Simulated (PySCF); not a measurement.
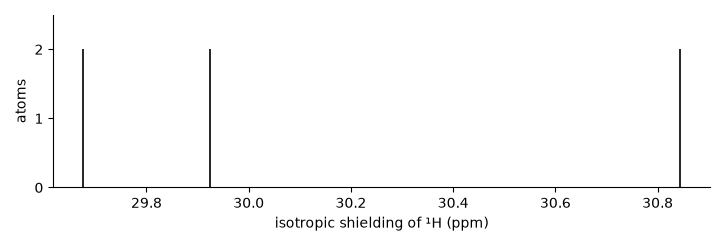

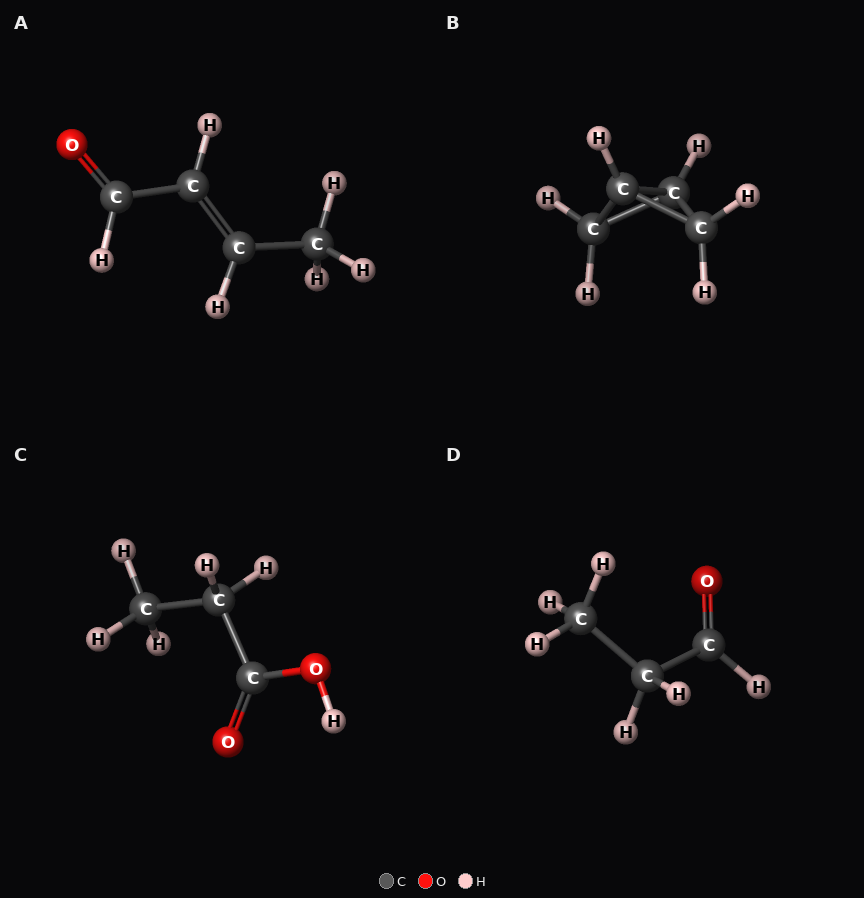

The sticks are computed shieldings of one of the molecules, for one fixed geometry (PBE0-D3(BJ)/def2-SVP) with near-equal lines merged to their mean. Low shielding means a high chemical shift. Method: GIAO PBE0/pcSseg-1 NMR shielding, non-relativistic, IEF-PCM chloroform (PySCF 2.14.0).

Question: Match the spectrum to a structure.

Answer: B, `C1[C@H]2C[C@@H]12`. Its 6 H atoms give lines at 29.68 (2 atoms), 29.92 (2 atoms), 30.84 (2 atoms) ppm.

Run times: 4 timed runs behind this (PBE0/pcSseg-1 NMR shielding; inputs of 10 to 11 atoms) took 7.5 to 23 s of wall time each, on one thread (processor not recorded).
